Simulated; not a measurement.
## Run report: LaLuCr$_{2}$As$_{2}$O$_{2}$, geometry relaxation (part 1 of 6)

The run: geometry relaxation of LaLuCr$_{2}$As$_{2}$O$_{2}$ (16 atoms in the cell). Method and program: DFT PBEsol, scalar-relativistic, plane waves, PAW.

The run did not end well. It belongs to a series of runs on one base structure; here: 2 La, 2 Lu on the 4 sites of La, cell and atoms relaxed. Figures and captions count atoms from 1; the log counts them from 0 in places.

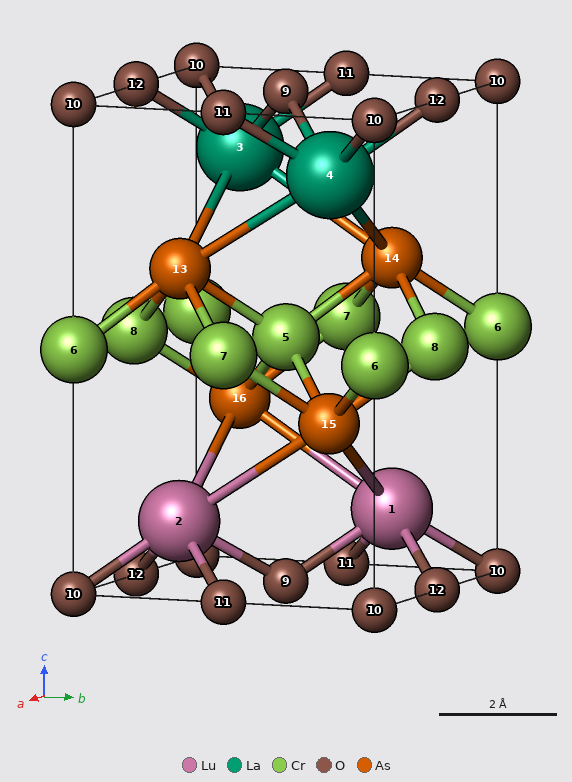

*The input geometry (ball-and-stick view of the cell of the calculation, seen slightly off an axis; atoms are numbered from 1 in the order of the input). An atom can appear more than once, as a periodic image.*

## Input
```yaml
crystal:
  lattice:
    - [-3.9348025652, -3.9348025652, 0.0]
    - [3.9348025652, -3.9348025652, 0.0]
    - [0.0, 0.0, 8.4541069337]
  atoms:
    - { symbol: Lu, position: [0.2491069773, 0.751716286, 0.1397702863] }
    - { symbol: Lu, position: [0.7489256729, 0.2488928915, 0.1380070384] }
    - { symbol: La, position: [0.246867958, 0.2464298366, 0.8611757797] }
    - { symbol: La, position: [0.749034406, 0.7507931365, 0.8607698904] }
    - { symbol: Cr, position: [0.4974194424, 0.5011568293, 0.5016689855], spin: -2.22 }
    - { symbol: Cr, position: [0.0029408738, 0.003475042, 0.5001169403], spin: 2.22 }
    - { symbol: Cr, position: [1.0033376288, 0.5004742516, 0.5044025231], spin: -2.22 }
    - { symbol: Cr, position: [0.5008890559, -0.0027298001, 0.4986762311], spin: 2.22 }
    - { symbol: O, position: [0.4985664755, 0.5008809822, 0.0038025071] }
    - { symbol: O, position: [1.0034780991, 0.0022535151, 0.0008567091] }
    - { symbol: O, position: [0.9971423343, 0.4976463346, 0.0002497331] }
    - { symbol: O, position: [0.5022186047, 0.0055381769, 0.0027103251] }
    - { symbol: As, position: [0.7501706671, 0.2526884123, 0.6535901661] }
    - { symbol: As, position: [0.2502851623, 0.7522575096, 0.6523478297] }
    - { symbol: As, position: [0.751898216, 0.748319407, 0.3531229675] }
    - { symbol: As, position: [0.2500252963, 0.2463286949, 0.3492285634] }
basis:
  ecutwfc: 420
kpoints:
  mp_grid: { grid: [4, 4, 4] }
hamiltonian:
  xc: pbesol
scf:
  occupations: { method: gaussian, width: 0.05 }
  lower_state_search: "off"
output:
  forces: true
  stress: true
  eigenvalues: true
  populations: true
magnetization:
  spin_polarized: true
relax:
  adjacent_minimum: "off"
  f_tol: 0.03
  max_steps: 45
  cell: { stress_tol: 0.2 }
```

Launch command:
```bash
dft run input.yaml --threads 8 --pin off --max-ram 14336MiB --backend cpu --events-out ev --progress --plain --runs-dir out
```

## Log
```
Lu: projections on atomic orbitals take those of the free atom [Kr 4d10] 4f14 5s2 5p6 5d1 6s2, of charge +0.00 (hamiltonian.pseudopotentials.projection_atoms); the dataset's partial waves leave at most 5.1e-5 of an orbital's norm unspanned inside its sphere
La: projections on atomic orbitals take those of the free atom [Kr 4d10] 4f0 5s2 5p6 5d1 6s2, of charge +0.00 (hamiltonian.pseudopotentials.projection_atoms); the dataset's partial waves leave at most 1.9e-5 of an orbital's norm unspanned inside its sphere
Engine: dft, aarch64-unknown-linux-gnu
Pseudopotentials: kind: paw
Pseudopotential: Lu, paw, valence charge 25, recommended cutoff 420 eV (normal), Lu.paw
Pseudopotential: La, paw, valence charge 11, recommended cutoff 420 eV (normal), La.paw
Pseudopotential: Cr, paw, valence charge 14, recommended cutoff 420 eV (normal), Cr.paw
Pseudopotential: O, paw, valence charge 6, recommended cutoff 420 eV (normal), O.paw
Pseudopotential: As, paw, valence charge 15, recommended cutoff 420 eV (normal), As.paw
Functional definition: PBEsol
  exchange = pbesol_x
  correlation = pbesol_c
Crystal: 16 atoms, lattice volume = 261.784 Å³
Basis set: ecut = 420 eV, 5129 PW (Γ), exchange–correlation on 80×80×120 points (8 copies of the dense FFT grid, shifted against one another)
Bands: 133, of which v1, the nominal top of the filled ones, is band 106 counted from 1 (105 counted from 0)
Symmetry: 1 space group operations
Space group: P1 (ITA 1), of the structure as read, at distance tolerance 6.4e-5 Å
Magnetic group: BNS 1.1 (UNI 1), of the structure as read, at distance tolerance 6.4e-5 Å
k-points: 36 of 64 (time reversal used)
Non-local potential: Lu, projectors of the file, l = 0: 3, l = 1: 2, l = 2: 2, l = 3: 3
Non-local potential: La, projectors of the file, l = 0: 3, l = 1: 2, l = 2: 2, l = 3: 3
Non-local potential: Cr, projectors of the file, l = 0: 3, l = 1: 2, l = 2: 3, l = 3: 1
Non-local potential: O, projectors of the file, l = 0: 2, l = 1: 2, l = 2: 1
Non-local potential: As, projectors of the file, l = 0: 2, l = 1: 2, l = 2: 3, l = 3: 1
PAW form: soft (Blöchl's): semilocal exchange-correlation on the pseudo side does not see the compensation charge
PAW frozen core: Lu, regenerated for the run's functional, and the local potential with it (the file was generated under x = pbe(κ = 0.804, μ = 0.2195149727645171), c = pbe(β = 0.06672455060314922))
PAW frozen core: La, regenerated for the run's functional, and the local potential with it (the file was generated under x = pbe(κ = 0.804, μ = 0.2195149727645171), c = pbe(β = 0.06672455060314922))
PAW frozen core: Cr, regenerated for the run's functional, and the local potential with it (the file was generated under x = pbe(κ = 0.804, μ = 0.2195149727645171), c = pbe(β = 0.06672455060314922))
PAW frozen core: O, regenerated for the run's functional, and the local potential with it (the file was generated under x = pbe(κ = 0.804, μ = 0.2195149727645171), c = pbe(β = 0.06672455060314922))
PAW frozen core: As, regenerated for the run's functional, and the local potential with it (the file was generated under x = pbe(κ = 0.804, μ = 0.2195149727645171), c = pbe(β = 0.06672455060314922))
PAW one-centre angular grid: Lu, 590 points (default); XC on 64 Gauss nodes
PAW one-centre angular grid: La, 590 points (default); XC on 64 Gauss nodes
PAW one-centre angular grid: Cr, 590 points (default); XC on 64 Gauss nodes
PAW one-centre angular grid: O, 110 points (default); XC on 64 Gauss nodes
PAW one-centre angular grid: As, 590 points (default); XC on 64 Gauss nodes
Initial density: superposition of atomic densities (chi_scale 0.1, normalization cell, long waves 6 % of neutral atoms (reshape's long-wave potential 1.06 eV rms, cloud 2.73 Å wide))
Starting moments: Σ|m| = 8.88 μB on 4 of 16 sites
Starting magnetic order: compensated ferrimagnet; no operation exchanges its spin sublattices
Initial wavefunctions: pseudopotential atomic-orbital guess
Functional: x = pbesol(κ = 0.804, μ = 0.12345679012345678), c = pbesol(β = 0.046)
```

The PBEsol cell relaxation behind this (16 atoms in its input) was stopped at its time limit after 17 min of wall time on 8 threads of Arm Neoverse V2, with a peak memory of 5.5 GiB. The host was shared, and the program was a development build.
